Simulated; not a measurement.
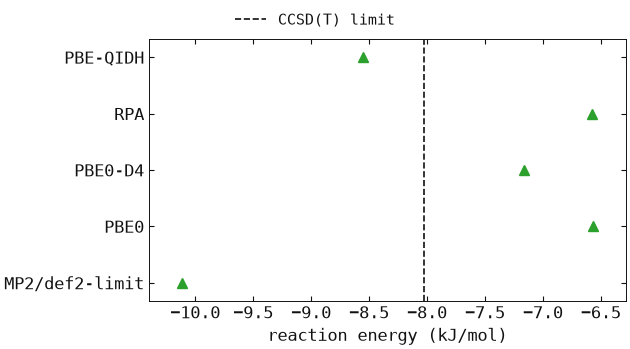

Electronic reaction energy of C₂H₉NOSi (CN[SiH](C)O) + Si₂H₄SO ([SiH3]O[Si]S) [singlet] → C₂H₉NSSi (CN[SiH](C)S) + Si₂H₄O₂ (O[Si]O[SiH3]) [singlet] (SMILES in brackets) at several levels (functionals in def2-TZVPP unless a basis is named), isolated molecules at PBE0-D4 triple-zeta geometries, minima by their frequencies, no zero-point or thermal terms. The line is frozen-core CCSD(T) at the basis limit (MP2 extrapolated from triple and quadruple zeta, plus CCSD(T) less MP2 in a smaller set). PBE-QIDH and RPA hold a correlation term that converges slowly with the basis, so part of the distance to the limit is basis error. No dispersion term is added to PBE-QIDH and PBE0.

Which level comes closest to the line (CCSD(T) limit), and which misses most?

Closest PBE-QIDH (−8.6 kJ/mol), against −8.0 kJ/mol; farthest MP2/def2-limit (−10.1 kJ/mol).

What range do the values span, the line included?

From −10.1 kJ/mol (MP2/def2-limit) to −6.6 kJ/mol (PBE0).

Note: one conformer of each flexible molecule.
